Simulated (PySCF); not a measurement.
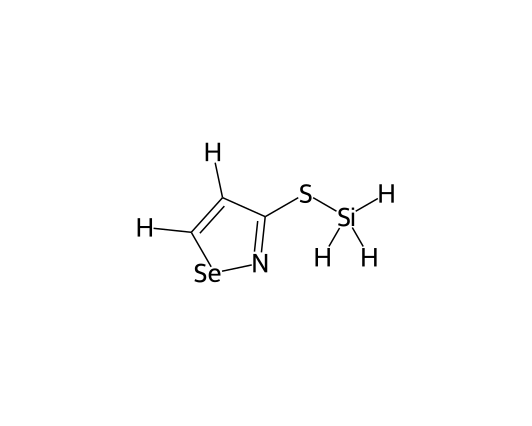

The drawing above gives the connectivity. The geometry was computed by an optimisation with GFN2-xTB. No frequency run is at hand to confirm it as a minimum.

Describe the 3D structure.

Formula C₃H₅NSSeSi. Its SMILES string is `[SiH3]Sc1cc[se]n1`. Independent rings (smallest set): 1 of 5 members, 1 of them aromatic. Among its groups: Si–H bond. The point group is Cs. Coordination: 1 Si tetrahedral; 1 S bent; 3 C trigonal planar; 1 Se bent; 1 N bent.

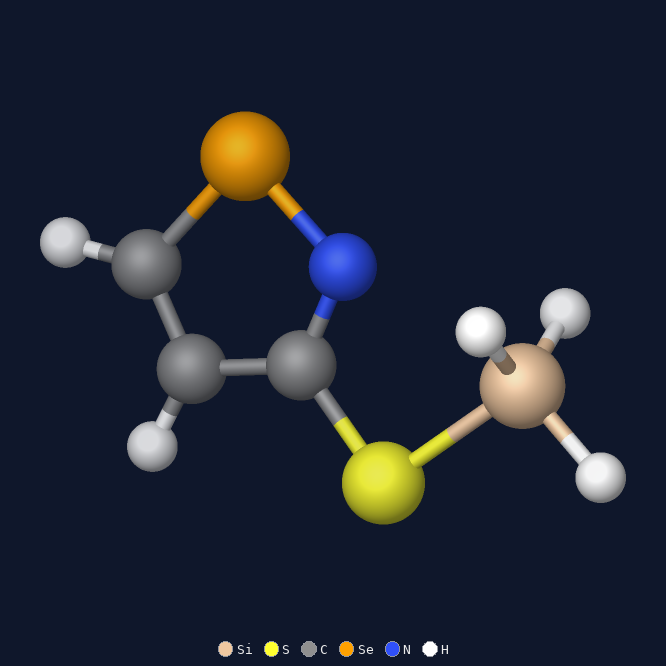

The TDDFT wB97X-D/def2-SVPD run behind this (12 atoms in its input) took 33 s on one thread (processor not recorded).
